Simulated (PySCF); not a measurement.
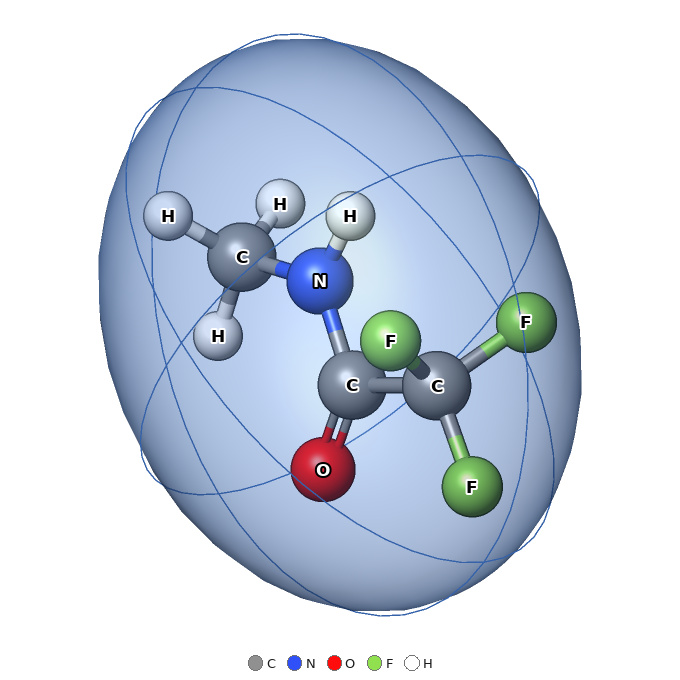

The ellipsoid shows the static dipole polarisability: its half-axes are proportional to the principal values. The geometry was computed by an optimisation with GFN2-xTB. No frequency run is at hand to confirm it as a minimum. Method: ωB97X-D/def2-SVPD (PySCF 2.14.0).

**How large and how anisotropic is the polarisability?**

Principal values 41.0, 51.9, 60.7 bohr³; mean 51.2 bohr³ (7.59 Å³); anisotropy 17.1 bohr³, so the longest axis is 1.48 times the shortest.

Cost: the TDDFT wB97X-D/def2-SVPD run behind this (12 atoms in its input) took 34 s (wall time) on one thread (processor not recorded).
